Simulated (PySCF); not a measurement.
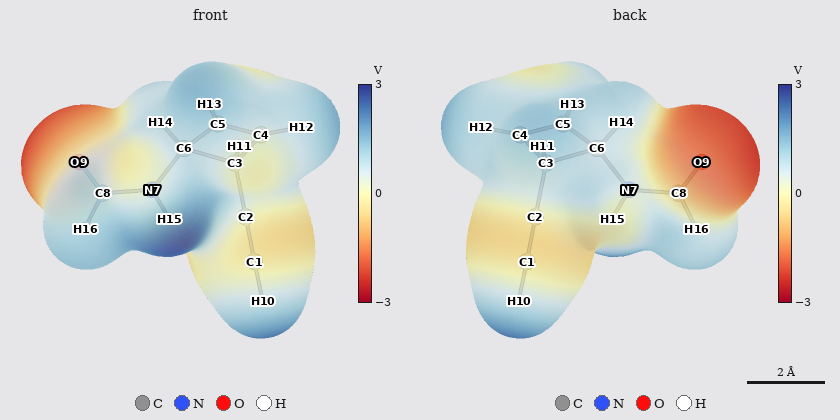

Figure 1: C7H7NO. The molecular electrostatic potential painted on the density surface at 0.004 e/bohr³, seen from the front and from behind; the colour scale runs from red (negative) to blue (positive).

Geometry: GFN2-xTB.

Computed with PySCF, CAM-B3LYP/def2-SVPD, SCF density, gas phase.

```yaml
atoms:
  - { symbol: C, position_ang: [2.1700, -1.6029, -0.6739] }
  - { symbol: C, position_ang: [1.6332, -0.5359, -0.5872] }
  - { symbol: C, position_ang: [0.9650, 0.7300, -0.4238] }
  - { symbol: C, position_ang: [1.1842, 1.4039, 0.9148] }
  - { symbol: C, position_ang: [-0.0808, 1.2905, 1.3036] }
  - { symbol: C, position_ang: [-0.5433, 0.6410, 0.0216] }
  - { symbol: N, position_ang: [-1.1164, -0.6711, 0.1096] }
  - { symbol: C, position_ang: [-2.2453, -1.0101, -0.5423] }
  - { symbol: O, position_ang: [-2.9208, -0.2624, -1.2024] }
  - { symbol: H, position_ang: [2.6607, -2.5237, -0.7820] }
  - { symbol: H, position_ang: [1.1378, 1.3608, -1.2994] }
  - { symbol: H, position_ang: [2.0750, 1.8194, 1.3470] }
  - { symbol: H, position_ang: [-0.6256, 1.5711, 2.1856] }
  - { symbol: H, position_ang: [-1.2221, 1.2447, -0.5858] }
  - { symbol: H, position_ang: [-0.5760, -1.3717, 0.5927] }
  - { symbol: H, position_ang: [-2.5031, -2.0746, -0.3895] }
```

Q: Describe the electrostatic potential map.

A: The most negative region (about −2.3 V) lies over O9, the most positive (about +2.7 V) over H15. O9 is a likely acceptor of a hydrogen bond.

Timing: the TDDFT CAM-B3LYP/def2-SVPD run behind this (16 atoms in its input) took 73 s of wall time on one thread of Arm Neoverse V1, with a peak memory of 1.1 GiB. The host was shared, so the time is rough.
